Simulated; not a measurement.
# 1T-SiSe2 under Y2C(OH)2 MXene, AA: dipole of the cell against applied field, fitted and tested on a withheld row

System: 1T-SiSe2 under Y2C(OH)2 MXene, AA, 2 Se, 1 Si, 2 H, 2 O, 2 Y and 1 C in the cell. Cell as run: a = 3.538, b = 3.538, c = 30.432 Å, angles 90.0, 90.0, 120.0°, 10 atoms. From the study “Stack of 1T-SiSe2 under Y2C(OH)2 MXene, unshifted in a perpendicular field”.

Method: plane-wave DFT, PBE-D3(BJ), built-in PAW; response to a field along the normal, atoms held. The program's warnings: vacuum below Fermi and xc potential rough in thin density. There is no gap over 0.03 eV, with or without the field. The main runs have no spin polarisation; a magnetic state could lie lower and would change these results. Spin-orbit coupling is left out.

Computed values, one withheld:

| applied field (V/Å) | dipole of the cell (e·Å) |
| --- | --- |
| -0.2 | 0.0254 |
| -0.1 | 0.1131 |
| 0 | 0.1962 |
| 0.1 | 0.2775 |
| 0.2 | ? |
| 0.35 | 0.4774 |

Q: Fit the rows given and predict the dipole of the cell at applied field = 0.2 V/Å.

**Law.** In a weak field the induced dipole is proportional to the field, so the points should lie on a straight line whose intercept is the permanent dipole. In symbols, p = c0 + c1 F, with dipole of the cell in e·Å.

**Fit.** Least squares on 5 rows: the means are 0.03 for F and 0.21792 for the value; the sums about the means are Sxx = 0.178 and Sxy = 0.145762. So c1 = Sxy/Sxx = 0.818888 and c0 = 0.21792 − c1 × 0.03 = 0.193353.

| applied field (V/Å) | computed | fit | computed − fit |
| --- | --- | --- | --- |
| -0.2 | 0.0254 | 0.02958 | -0.00418 |
| -0.1 | 0.1131 | 0.11146 | 0.00164 |
| 0 | 0.1962 | 0.19335 | 0.00285 |
| 0.1 | 0.2775 | 0.27524 | 0.00226 |
| 0.35 | 0.4774 | 0.47996 | -0.00256 |

The slope, 0.819 e Å²/V, is the response of the cell; times 14.40 eV Å it is a polarisability volume α of 11.8 Å³. Over the cell's area of 10.84 Å², 4πα/A = 13.7 Å, which in a slab model is d (1 − 1/ε).

**Prediction.** At applied field = 0.2 V/Å the law predicts 0.35713 e·Å. The computed value is 0.3578 e·Å, 0.00067 above the prediction (0.2 % of it). The row lies between fitted rows, so this is an interpolation. The miss is smaller than the rms residual of the fit, 0.00282.

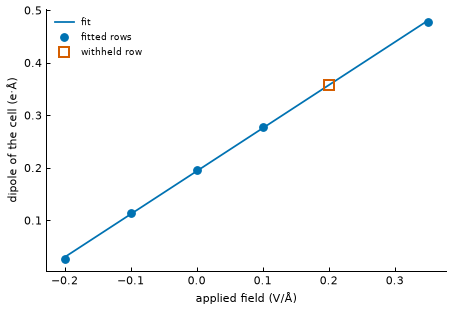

The rows, the fitted law and the withheld row.

Measured cost of this study's runs, whether or not they are used above (PBE-D3(BJ), Y2SiH2CSe2O2, 10 atoms, k-mesh 18×18×1, cutoff 420 eV), all on 4 threads of Intel Xeon Platinum 8488C (Sapphire Rapids), shared host:

| run | runs | wall time |
| --- | --- | --- |
| SCF, bands and DOS | 2 | 43 to 53 s each |
| SCF and bands | 4 | 30 to 33 s each |

[Hosts, paths, dates, database ids (printed as entryN), source tags and the programs' standing remarks are cut or masked in the printed files.]

[Maps of the electrostatic potential energy from the program leave out the sawtooth potential of an applied field or a dipole correction, so their vacuum need not be flat; planar profiles and work functions include it.]
